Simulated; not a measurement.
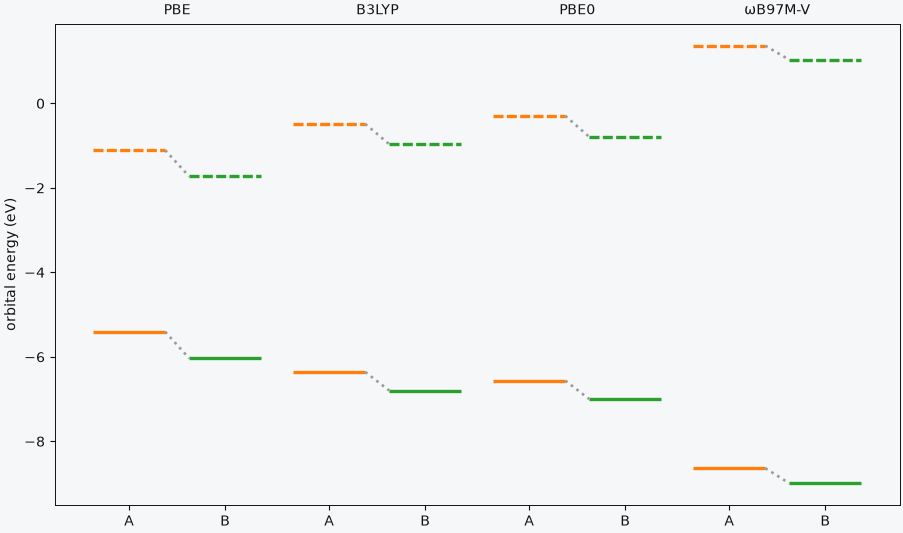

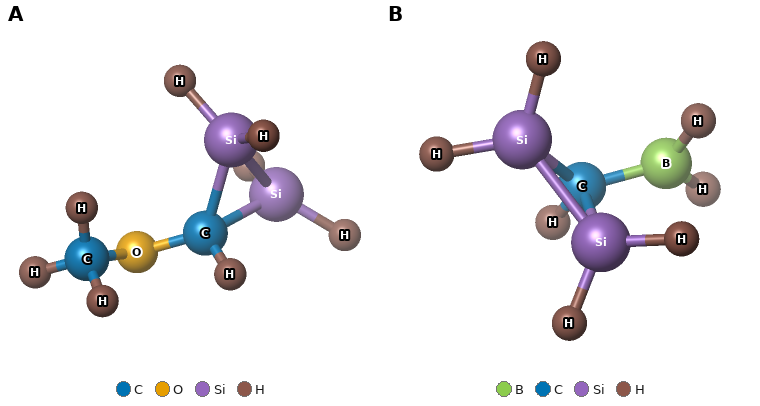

One change: A, C₂H₈OSi₂ (SMILES COC1[SiH2][SiH2]1), becomes B, CH₇BSi₂ (SMILES BC1[SiH2][SiH2]1). CH₃O (bound through O) on C is replaced by BH₂. HOMO (solid) and LUMO (dashed) computed in def2-TZVPP at PBE0-D4/def2-TZVP geometries, both minima by their frequencies, gas phase. Empty levels above zero depend strongly on the basis.

What does the change do to HOMO and LUMO?

PBE: the HOMO falls by 0.63 eV, the LUMO falls by 0.62 eV, and the separation goes from 4.30 to 4.31 eV. B3LYP: the HOMO falls by 0.44 eV, the LUMO falls by 0.48 eV, and the separation goes from 5.87 to 5.83 eV. PBE0: the HOMO falls by 0.44 eV, the LUMO falls by 0.50 eV, and the separation goes from 6.27 to 6.21 eV. ωB97M-V: the HOMO falls by 0.36 eV, the LUMO falls by 0.33 eV, and the separation goes from 10.00 to 10.03 eV.

Do the functionals agree on the effect?

They agree on the direction for both levels; the HOMO shift lies between −0.63 and −0.36 eV and the LUMO shift between −0.62 and −0.33 eV, while the separations themselves differ by up to 5.7 eV between functionals.

Caveats: one conformer of each flexible molecule.
